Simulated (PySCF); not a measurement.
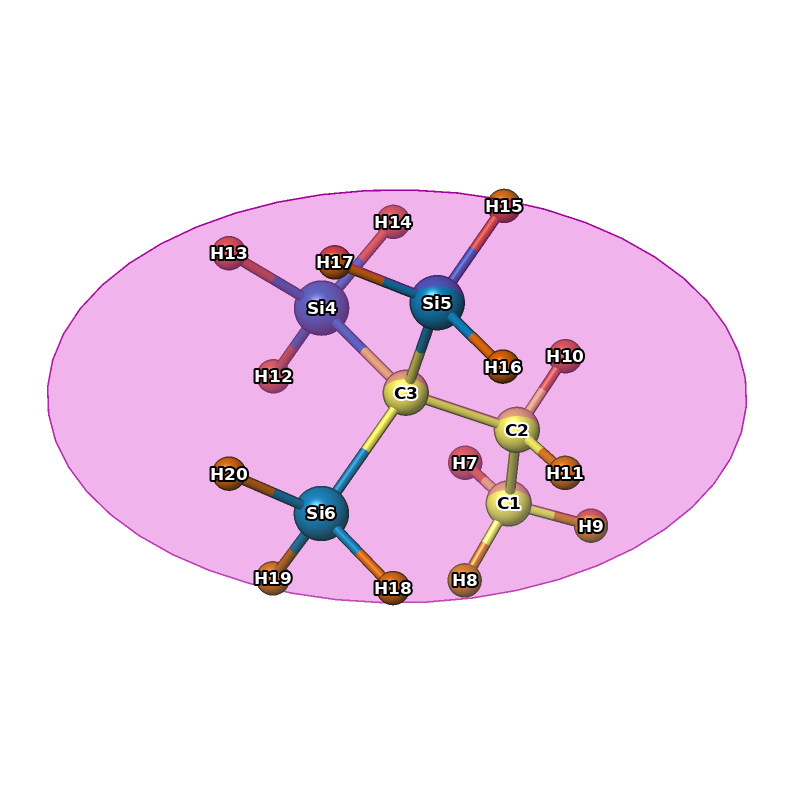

A disc through the centre of mass is drawn in. Atoms fade into the background with distance from the viewer. The computed structure is the end point of a PBE0-D3(BJ)/def2-SVP optimisation. No frequency run is at hand to confirm it as a minimum.

Is the plane of the disc a mirror plane of the structure?

Yes. The reflection leaves C1, C2, C3, Si5, H9, H17 in place and moves Si4 ↔ Si6; H7 ↔ H8; H10 ↔ H11; H12 ↔ H19; H13 ↔ H20; H14 ↔ H18; H15 ↔ H16. The point group is Cs.

The PBE0-D3(BJ)/def2-SVP geometry optimisation behind this (20 atoms in its input) took 1.7 min of wall time on one thread (processor not recorded).
